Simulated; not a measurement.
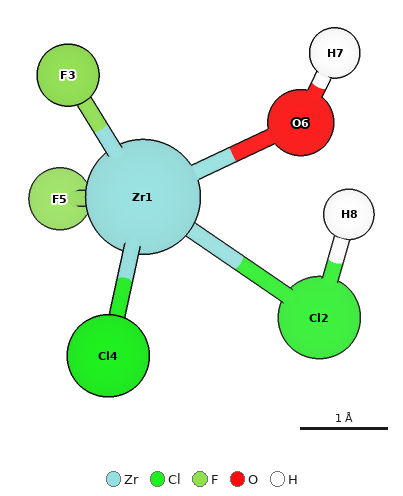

The structure as given in the input (ball-and-stick view, seen at a tilt; atoms are numbered from 1 in the order of the input). Sticks mark near contacts. Bond lengths as drawn: Cl–H 1.40 Å, Cl–Zr 2.35 to 2.83 Å, F–Zr 1.89 Å, H–O 0.96 Å and O–Zr 2.02 Å.

## ZrH2Cl2OF2: molecular dynamics (part 1 of 4)

- system: ZrH2Cl2OF2
- method: RKS PBE0/def2-SVP

It belongs to a series of runs on one base structure; here: dynamics from the highest image of the converged band. Figures and captions count atoms from 1; the log counts them from 0 in places.

### Log
```
Engine: dft, aarch64-unknown-linux-gnu
Functional definition: PBE0
  parameter a = 0.25
  parameter kappa = 0.804
  parameter beta = 0.06672455060314922
  exchange = (1 - a)*pbe_x(kappa = kappa, mu = beta*pi^2/3) + a*exact_x
  correlation = pbe_c(beta = beta)
1220 factors; integrals over basis functions are off by at most 3.7e-4 eV
mean field evaluation 1: about -33810.8139 eV, gradient 6.7e1 eV
mean field evaluation 2: about -33776.3416 eV, gradient 1.6e2 eV
mean field evaluation 4: about -33818.3046 eV, gradient 7.5e0 eV
mean field evaluation 8: about -33818.4536 eV, gradient 3.1e-1 eV
mean field evaluation 16: about -33818.4538 eV, gradient 4.0e-5 eV
mean field -33818.45384228 eV, -1242.8052557324 hartree, gradient 4.0e-5 eV, S^2 0.000000; 0 other end points of the search recorded, 0 dependent functions left out
the calculation of the forces begins
reference -33818.45390637 eV, -1242.8052580876 hartree; 37, 37 occupied and 82, 82 virtual orbitals, 1220 factors
md step     0: t =     0.00 fs  T =   100.0 K  F+E_penalty+E_count = -33818.45384228 eV  E_kin = 0.077556 eV  conserved = -33818.37628628 eV  (29 SCF iters)
these checks for a lower state are left out or cut short: starts, cluster_reference, orbital_swaps, neighbouring_geometries, increment
1220 factors; integrals over basis functions are off by at most 3.8e-4 eV
mean field -33818.45253197 eV, -1242.8052075794 hartree, gradient 1.7e-5 eV, S^2 0.000000; 0 other end points of the search recorded, 0 dependent functions left out
the calculation of the forces begins
reference -33818.45259605 eV, -1242.8052099344 hartree; 37, 37 occupied and 82, 82 virtual orbitals, 1220 factors
md step     1: t =     0.50 fs  T =    98.3 K  F+E_penalty+E_count = -33818.45253197 eV  E_kin = 0.076269 eV  conserved = -33818.37626345 eV  (33 SCF iters)
[... from here on the SCF iterations and repeated set-up lines of each step are left out, up to the last step ...]
md step     2: t =     1.00 fs  T =    93.9 K  F+E_penalty+E_count = -33818.44900917 eV  E_kin = 0.072806 eV  conserved = -33818.37620290 eV  (26 SCF iters)
md step     3: t =     1.50 fs  T =    87.8 K  F+E_penalty+E_count = -33818.44422999 eV  E_kin = 0.068098 eV  conserved = -33818.37613189 eV  (26 SCF iters)
md step     4: t =     2.00 fs  T =    81.5 K  F+E_penalty+E_count = -33818.43932117 eV  E_kin = 0.063244 eV  conserved = -33818.37607709 eV  (27 SCF iters)
md step     5: t =     2.50 fs  T =    76.2 K  F+E_penalty+E_count = -33818.43515814 eV  E_kin = 0.059103 eV  conserved = -33818.37605485 eV  (26 SCF iters)
md step     6: t =     3.00 fs  T =    72.3 K  F+E_penalty+E_count = -33818.43210414 eV  E_kin = 0.056038 eV  conserved = -33818.37606661 eV  (26 SCF iters)
md step     7: t =     3.50 fs  T =    69.5 K  F+E_penalty+E_count = -33818.42998872 eV  E_kin = 0.053890 eV  conserved = -33818.37609893 eV  (26 SCF iters)
md step     8: t =     4.00 fs  T =    67.3 K  F+E_penalty+E_count = -33818.42832237 eV  E_kin = 0.052194 eV  conserved = -33818.37612871 eV  (26 SCF iters)
md step     9: t =     4.50 fs  T =    65.1 K  F+E_penalty+E_count = -33818.42666020 eV  E_kin = 0.050527 eV  conserved = -33818.37613364 eV  (26 SCF iters)
md step    10: t =     5.00 fs  T =    63.0 K  F+E_penalty+E_count = -33818.42494455 eV  E_kin = 0.048839 eV  conserved = -33818.37610557 eV  (26 SCF iters)
md step    11: t =     5.50 fs  T =    61.3 K  F+E_penalty+E_count = -33818.42362040 eV  E_kin = 0.047561 eV  conserved = -33818.37605935 eV  (26 SCF iters)
md step    12: t =     6.00 fs  T =    61.1 K  F+E_penalty+E_count = -33818.42339805 eV  E_kin = 0.047370 eV  conserved = -33818.37602756 eV  (26 SCF iters)
md step    13: t =     6.50 fs  T =    62.8 K  F+E_penalty+E_count = -33818.42475224 eV  E_kin = 0.048712 eV  conserved = -33818.37604016 eV  (26 SCF iters)
md step    14: t =     7.00 fs  T =    66.2 K  F+E_penalty+E_count = -33818.42747026 eV  E_kin = 0.051369 eV  conserved = -33818.37610172 eV  (26 SCF iters)
md step    15: t =     7.50 fs  T =    70.1 K  F+E_penalty+E_count = -33818.43058495 eV  E_kin = 0.054399 eV  conserved = -33818.37618578 eV  (26 SCF iters)
md step    16: t =     8.00 fs  T =    72.9 K  F+E_penalty+E_count = -33818.43277651 eV  E_kin = 0.056525 eV  conserved = -33818.37625158 eV  (26 SCF iters)
md step    17: t =     8.50 fs  T =    73.1 K  F+E_penalty+E_count = -33818.43299471 eV  E_kin = 0.056725 eV  conserved = -33818.37626931 eV  (25 SCF iters)
md step    18: t =     9.00 fs  T =    70.5 K  F+E_penalty+E_count = -33818.43092367 eV  E_kin = 0.054689 eV  conserved = -33818.37623475 eV  (26 SCF iters)
md step    19: t =     9.50 fs  T =    65.6 K  F+E_penalty+E_count = -33818.42705847 eV  E_kin = 0.050891 eV  conserved = -33818.37616763 eV  (27 SCF iters)
md step    20: t =    10.00 fs  T =    59.7 K  F+E_penalty+E_count = -33818.42241474 eV  E_kin = 0.046317 eV  conserved = -33818.37609777 eV  (26 SCF iters)
md step    21: t =    10.50 fs  T =    54.2 K  F+E_penalty+E_count = -33818.41806609 eV  E_kin = 0.042015 eV  conserved = -33818.37605150 eV  (30 SCF iters)
md step    22: t =    11.00 fs  T =    49.9 K  F+E_penalty+E_count = -33818.41472664 eV  E_kin = 0.038684 eV  conserved = -33818.37604278 eV  (27 SCF iters)
md step    23: t =    11.50 fs  T =    47.0 K  F+E_penalty+E_count = -33818.41253022 eV  E_kin = 0.036462 eV  conserved = -33818.37606846 eV  (26 SCF iters)
md step    24: t =    12.00 fs  T =    45.1 K  F+E_penalty+E_count = -33818.41107475 eV  E_kin = 0.034963 eV  conserved = -33818.37611128 eV  (26 SCF iters)
md step    25: t =    12.50 fs  T =    43.3 K  F+E_penalty+E_count = -33818.40970311 eV  E_kin = 0.033559 eV  conserved = -33818.37614432 eV  (26 SCF iters)
md step    26: t =    13.00 fs  T =    41.0 K  F+E_penalty+E_count = -33818.40791993 eV  E_kin = 0.031776 eV  conserved = -33818.37614396 eV  (26 SCF iters)
md step    27: t =    13.50 fs  T =    38.2 K  F+E_penalty+E_count = -33818.40575349 eV  E_kin = 0.029651 eV  conserved = -33818.37610284 eV  (26 SCF iters)
md step    28: t =    14.00 fs  T =    35.9 K  F+E_penalty+E_count = -33818.40385627 eV  E_kin = 0.027818 eV  conserved = -33818.37603845 eV  (26 SCF iters)
md step    29: t =    14.50 fs  T =    35.1 K  F+E_penalty+E_count = -33818.40322677 eV  E_kin = 0.027240 eV  conserved = -33818.37598675 eV  (25 SCF iters)
md step    30: t =    15.00 fs  T =    37.0 K  F+E_penalty+E_count = -33818.40465743 eV  E_kin = 0.028676 eV  conserved = -33818.37598106 eV  (26 SCF iters)
md step    31: t =    15.50 fs  T =    41.5 K  F+E_penalty+E_count = -33818.40823068 eV  E_kin = 0.032202 eV  conserved = -33818.37602917 eV  (26 SCF iters)
md step    32: t =    16.00 fs  T =    47.8 K  F+E_penalty+E_count = -33818.41320157 eV  E_kin = 0.037094 eV  conserved = -33818.37610758 eV  (26 SCF iters)
md step    33: t =    16.50 fs  T =    54.4 K  F+E_penalty+E_count = -33818.41835384 eV  E_kin = 0.042176 eV  conserved = -33818.37617752 eV  (26 SCF iters)
md step    34: t =    17.00 fs  T =    59.8 K  F+E_penalty+E_count = -33818.42259156 eV  E_kin = 0.046382 eV  conserved = -33818.37620959 eV  (27 SCF iters)
md step    35: t =    17.50 fs  T =    63.4 K  F+E_penalty+E_count = -33818.42539889 eV  E_kin = 0.049201 eV  conserved = -33818.37619764 eV  (26 SCF iters)
md step    36: t =    18.00 fs  T =    65.5 K  F+E_penalty+E_count = -33818.42694243 eV  E_kin = 0.050784 eV  conserved = -33818.37615808 eV  (26 SCF iters)
md step    37: t =    18.50 fs  T =    66.7 K  F+E_penalty+E_count = -33818.42782808 eV  E_kin = 0.051711 eV  conserved = -33818.37611712 eV  (27 SCF iters)
md step    38: t =    19.00 fs  T =    67.8 K  F+E_penalty+E_count = -33818.42869479 eV  E_kin = 0.052597 eV  conserved = -33818.37609798 eV  (27 SCF iters)
md step    39: t =    19.50 fs  T =    69.3 K  F+E_penalty+E_count = -33818.42985086 eV  E_kin = 0.053740 eV  conserved = -33818.37611117 eV  (26 SCF iters)
md step    40: t =    20.00 fs  T =    70.9 K  F+E_penalty+E_count = -33818.43110344 eV  E_kin = 0.054952 eV  conserved = -33818.37615149 eV  (26 SCF iters)
md step    41: t =    20.50 fs  T =    71.7 K  F+E_penalty+E_count = -33818.43184098 eV  E_kin = 0.055642 eV  conserved = -33818.37619931 eV  (26 SCF iters)
md step    42: t =    21.00 fs  T =    71.1 K  F+E_penalty+E_count = -33818.43134449 eV  E_kin = 0.055118 eV  conserved = -33818.37622697 eV  (26 SCF iters)
md step    43: t =    21.50 fs  T =    68.3 K  F+E_penalty+E_count = -33818.42921545 eV  E_kin = 0.053004 eV  conserved = -33818.37621170 eV  (27 SCF iters)
md step    44: t =    22.00 fs  T =    63.9 K  F+E_penalty+E_count = -33818.42572355 eV  E_kin = 0.049574 eV  conserved = -33818.37614930 eV  (31 SCF iters)
md step    45: t =    22.50 fs  T =    59.1 K  F+E_penalty+E_count = -33818.42185960 eV  E_kin = 0.045798 eV  conserved = -33818.37606200 eV  (26 SCF iters)
md step    46: t =    23.00 fs  T =    55.4 K  F+E_penalty+E_count = -33818.41898259 eV  E_kin = 0.042991 eV  conserved = -33818.37599116 eV  (26 SCF iters)
md step    47: t =    23.50 fs  T =    54.4 K  F+E_penalty+E_count = -33818.41818608 eV  E_kin = 0.042212 eV  conserved = -33818.37597371 eV  (25 SCF iters)
md step    48: t =    24.00 fs  T =    56.4 K  F+E_penalty+E_count = -33818.41973924 eV  E_kin = 0.043721 eV  conserved = -33818.37601803 eV  (26 SCF iters)
md step    49: t =    24.50 fs  T =    60.4 K  F+E_penalty+E_count = -33818.42296048 eV  E_kin = 0.046862 eV  conserved = -33818.37609850 eV  (24 SCF iters)
md step    50: t =    25.00 fs  T =    65.0 K  F+E_penalty+E_count = -33818.42660476 eV  E_kin = 0.050431 eV  conserved = -33818.37617330 eV  (24 SCF iters)
md step    51: t =    25.50 fs  T =    68.7 K  F+E_penalty+E_count = -33818.42950049 eV  E_kin = 0.053290 eV  conserved = -33818.37621045 eV  (25 SCF iters)
md step    52: t =    26.00 fs  T =    70.7 K  F+E_penalty+E_count = -33818.43104692 eV  E_kin = 0.054844 eV  conserved = -33818.37620280 eV  (25 SCF iters)
md step    53: t =    26.50 fs  T =    71.1 K  F+E_penalty+E_count = -33818.43133582 eV  E_kin = 0.055170 eV  conserved = -33818.37616600 eV  (27 SCF iters)
md step    54: t =    27.00 fs  T =    70.6 K  F+E_penalty+E_count = -33818.43091794 eV  E_kin = 0.054792 eV  conserved = -33818.37612621 eV  (27 SCF iters)
md step    55: t =    27.50 fs  T =    70.0 K  F+E_penalty+E_count = -33818.43039931 eV  E_kin = 0.054293 eV  conserved = -33818.37610639 eV  (27 SCF iters)
md step    56: t =    28.00 fs  T =    69.6 K  F+E_penalty+E_count = -33818.43007940 eV  E_kin = 0.053962 eV  conserved = -33818.37611744 eV  (27 SCF iters)
md step    57: t =    28.50 fs  T =    69.1 K  F+E_penalty+E_count = -33818.42977879 eV  E_kin = 0.053624 eV  conserved = -33818.37615452 eV  (27 SCF iters)
md step    58: t =    29.00 fs  T =    68.0 K  F+E_penalty+E_count = -33818.42891792 eV  E_kin = 0.052719 eV  conserved = -33818.37619853 eV  (27 SCF iters)
md step    59: t =    29.50 fs  T =    65.2 K  F+E_penalty+E_count = -33818.42682058 eV  E_kin = 0.050598 eV  conserved = -33818.37622277 eV  (27 SCF iters)
md step    60: t =    30.00 fs  T =    60.5 K  F+E_penalty+E_count = -33818.42312881 eV  E_kin = 0.046923 eV  conserved = -33818.37620562 eV  (26 SCF iters)
md step    61: t =    30.50 fs  T =    54.1 K  F+E_penalty+E_count = -33818.41813374 eV  E_kin = 0.041990 eV  conserved = -33818.37614367 eV  (25 SCF iters)
md step    62: t =    31.00 fs  T =    47.4 K  F+E_penalty+E_count = -33818.41281530 eV  E_kin = 0.036756 eV  conserved = -33818.37605904 eV  (26 SCF iters)
md step    63: t =    31.50 fs  T =    41.9 K  F+E_penalty+E_count = -33818.40849203 eV  E_kin = 0.032501 eV  conserved = -33818.37599096 eV  (26 SCF iters)
md step    64: t =    32.00 fs  T =    39.0 K  F+E_penalty+E_count = -33818.40621888 eV  E_kin = 0.030246 eV  conserved = -33818.37597279 eV  (25 SCF iters)
md step    65: t =    32.50 fs  T =    39.0 K  F+E_penalty+E_count = -33818.40628107 eV  E_kin = 0.030271 eV  conserved = -33818.37600993 eV  (25 SCF iters)
md step    66: t =    33.00 fs  T =    41.3 K  F+E_penalty+E_count = -33818.40811252 eV  E_kin = 0.032036 eV  conserved = -33818.37607644 eV  (26 SCF iters)
md step    67: t =    33.50 fs  T =    44.6 K  F+E_penalty+E_count = -33818.41068591 eV  E_kin = 0.034552 eV  conserved = -33818.37613413 eV  (26 SCF iters)
md step    68: t =    34.00 fs  T =    47.6 K  F+E_penalty+E_count = -33818.41309692 eV  E_kin = 0.036940 eV  conserved = -33818.37615683 eV  (29 SCF iters)
md step    69: t =    34.50 fs  T =    50.1 K  F+E_penalty+E_count = -33818.41497437 eV  E_kin = 0.038831 eV  conserved = -33818.37614309 eV  (27 SCF iters)
md step    70: t =    35.00 fs  T =    52.1 K  F+E_penalty+E_count = -33818.41651595 eV  E_kin = 0.040404 eV  conserved = -33818.37611210 eV  (26 SCF iters)
md step    71: t =    35.50 fs  T =    54.3 K  F+E_penalty+E_count = -33818.41820089 eV  E_kin = 0.042110 eV  conserved = -33818.37609062 eV  (25 SCF iters)
md step    72: t =    36.00 fs  T =    57.1 K  F+E_penalty+E_count = -33818.42037932 eV  E_kin = 0.044281 eV  conserved = -33818.37609869 eV  (26 SCF iters)
md step    73: t =    36.50 fs  T =    60.4 K  F+E_penalty+E_count = -33818.42295442 eV  E_kin = 0.046813 eV  conserved = -33818.37614169 eV  (25 SCF iters)
md step    74: t =    37.00 fs  T =    63.3 K  F+E_penalty+E_count = -33818.42529728 eV  E_kin = 0.049090 eV  conserved = -33818.37620704 eV  (26 SCF iters)
md step    75: t =    37.50 fs  T =    64.7 K  F+E_penalty+E_count = -33818.42644412 eV  E_kin = 0.050177 eV  conserved = -33818.37626735 eV  (33 SCF iters)
md step    76: t =    38.00 fs  T =    63.5 K  F+E_penalty+E_count = -33818.42552390 eV  E_kin = 0.049234 eV  conserved = -33818.37628968 eV  (33 SCF iters)
md step    77: t =    38.50 fs  T =    59.3 K  F+E_penalty+E_count = -33818.42226406 eV  E_kin = 0.046013 eV  conserved = -33818.37625146 eV  (33 SCF iters)
md step    78: t =    39.00 fs  T =    53.1 K  F+E_penalty+E_count = -33818.41733195 eV  E_kin = 0.041177 eV  conserved = -33818.37615463 eV  (26 SCF iters)
md step    79: t =    39.50 fs  T =    46.7 K  F+E_penalty+E_count = -33818.41227904 eV  E_kin = 0.036245 eV  conserved = -33818.37603380 eV  (25 SCF iters)
md step    80: t =    40.00 fs  T =    42.6 K  F+E_penalty+E_count = -33818.40899877 eV  E_kin = 0.033056 eV  conserved = -33818.37594257 eV  (26 SCF iters)
md step    81: t =    40.50 fs  T =    42.5 K  F+E_penalty+E_count = -33818.40890781 eV  E_kin = 0.032984 eV  conserved = -33818.37592420 eV  (26 SCF iters)
md step    82: t =    41.00 fs  T =    46.8 K  F+E_penalty+E_count = -33818.41229250 eV  E_kin = 0.036307 eV  conserved = -33818.37598521 eV  (26 SCF iters)
md step    83: t =    41.50 fs  T =    54.3 K  F+E_penalty+E_count = -33818.41821139 eV  E_kin = 0.042119 eV  conserved = -33818.37609260 eV  (26 SCF iters)
md step    84: t =    42.00 fs  T =    62.9 K  F+E_penalty+E_count = -33818.42499512 eV  E_kin = 0.048799 eV  conserved = -33818.37619631 eV  (26 SCF iters)
md step    85: t =    42.50 fs  T =    70.6 K  F+E_penalty+E_count = -33818.43101128 eV  E_kin = 0.054753 eV  conserved = -33818.37625810 eV  (27 SCF iters)
md step    86: t =    43.00 fs  T =    76.1 K  F+E_penalty+E_count = -33818.43525971 eV  E_kin = 0.058993 eV  conserved = -33818.37626713 eV  (26 SCF iters)
md step    87: t =    43.50 fs  T =    79.1 K  F+E_penalty+E_count = -33818.43755260 eV  E_kin = 0.061315 eV  conserved = -33818.37623747 eV  (26 SCF iters)
md step    88: t =    44.00 fs  T =    80.1 K  F+E_penalty+E_count = -33818.43830678 eV  E_kin = 0.062111 eV  conserved = -33818.37619544 eV  (26 SCF iters)
md step    89: t =    44.50 fs  T =    79.9 K  F+E_penalty+E_count = -33818.43814199 eV  E_kin = 0.061977 eV  conserved = -33818.37616496 eV  (25 SCF iters)
md step    90: t =    45.00 fs  T =    79.1 K  F+E_penalty+E_count = -33818.43750682 eV  E_kin = 0.061348 eV  conserved = -33818.37615835 eV  (30 SCF iters)
md step    91: t =    45.50 fs  T =    77.8 K  F+E_penalty+E_count = -33818.43648728 eV  E_kin = 0.060315 eV  conserved = -33818.37617216 eV  (26 SCF iters)
md step    92: t =    46.00 fs  T =    75.7 K  F+E_penalty+E_count = -33818.43486463 eV  E_kin = 0.058676 eV  conserved = -33818.37618891 eV  (27 SCF iters)
md step    93: t =    46.50 fs  T =    72.5 K  F+E_penalty+E_count = -33818.43239074 eV  E_kin = 0.056206 eV  conserved = -33818.37618512 eV  (25 SCF iters)
md step    94: t =    47.00 fs  T =    68.3 K  F+E_penalty+E_count = -33818.42914984 eV  E_kin = 0.053005 eV  conserved = -33818.37614449 eV  (26 SCF iters)
md step    95: t =    47.50 fs  T =    64.1 K  F+E_penalty+E_count = -33818.42579894 eV  E_kin = 0.049728 eV  conserved = -33818.37607134 eV  (25 SCF iters)
md step    96: t =    48.00 fs  T =    61.2 K  F+E_penalty+E_count = -33818.42348711 eV  E_kin = 0.047493 eV  conserved = -33818.37599447 eV  (26 SCF iters)
md step    97: t =    48.50 fs  T =    61.2 K  F+E_penalty+E_count = -33818.42340449 eV  E_kin = 0.047450 eV  conserved = -33818.37595428 eV  (26 SCF iters)
md step    98: t =    49.00 fs  T =    64.7 K  F+E_penalty+E_count = -33818.42616452 eV  E_kin = 0.050187 eV  conserved = -33818.37597787 eV  (26 SCF iters)
md step    99: t =    49.50 fs  T =    71.3 K  F+E_penalty+E_count = -33818.43139467 eV  E_kin = 0.055334 eV  conserved = -33818.37606048 eV  (26 SCF iters)
md step   100: t =    50.00 fs  T =    79.5 K  F+E_penalty+E_count = -33818.43781499 eV  E_kin = 0.061647 eV  conserved = -33818.37616769 eV  (27 SCF iters)
md step   101: t =    50.50 fs  T =    87.0 K  F+E_penalty+E_count = -33818.44376361 eV  E_kin = 0.067506 eV  conserved = -33818.37625783 eV  (26 SCF iters)
md step   102: t =    51.00 fs  T =    92.2 K  F+E_penalty+E_count = -33818.44784160 eV  E_kin = 0.071537 eV  conserved = -33818.37630444 eV  (33 SCF iters)
md step   103: t =    51.50 fs  T =    94.2 K  F+E_penalty+E_count = -33818.44933470 eV  E_kin = 0.073030 eV  conserved = -33818.37630467 eV  (33 SCF iters)
md step   104: t =    52.00 fs  T =    92.8 K  F+E_penalty+E_count = -33818.44827490 eV  E_kin = 0.072003 eV  conserved = -33818.37627183 eV  (33 SCF iters)
md step   105: t =    52.50 fs  T =    89.0 K  F+E_penalty+E_count = -33818.44523320 eV  E_kin = 0.069008 eV  conserved = -33818.37622477 eV  (33 SCF iters)
md step   106: t =    53.00 fs  T =    83.6 K  F+E_penalty+E_count = -33818.44101866 eV  E_kin = 0.064841 eV  conserved = -33818.37617813 eV  (33 SCF iters)
md step   107: t =    53.50 fs  T =    77.7 K  F+E_penalty+E_count = -33818.43643079 eV  E_kin = 0.060291 eV  conserved = -33818.37613993 eV  (26 SCF iters)
md step   108: t =    54.00 fs  T =    72.2 K  F+E_penalty+E_count = -33818.43212237 eV  E_kin = 0.056011 eV  conserved = -33818.37611176 eV  (26 SCF iters)
md step   109: t =    54.50 fs  T =    67.7 K  F+E_penalty+E_count = -33818.42857155 eV  E_kin = 0.052481 eV  conserved = -33818.37609081 eV  (26 SCF iters)
md step   110: t =    55.00 fs  T =    64.5 K  F+E_penalty+E_count = -33818.42613134 eV  E_kin = 0.050059 eV  conserved = -33818.37607246 eV  (25 SCF iters)
md step   111: t =    55.50 fs  T =    63.2 K  F+E_penalty+E_count = -33818.42510727 eV  E_kin = 0.049053 eV  conserved = -33818.37605468 eV  (26 SCF iters)
md step   112: t =    56.00 fs  T =    64.1 K  F+E_penalty+E_count = -33818.42578710 eV  E_kin = 0.049744 eV  conserved = -33818.37604347 eV  (31 SCF iters)
```

Time and hardware: the PBE0/def2-SVP dynamics run behind this (8 atoms in its input) needed 6.8 min (wall time) on 4 threads of Arm Neoverse V2, with a peak memory of 0.31 GiB. The command was `dft run input.yaml --threads 4 --pin off --max-ram 5120MiB --backend cpu --events-out ev --progress --plain --runs-dir out`. The host was shared, so the time is rough. The program was a development build.
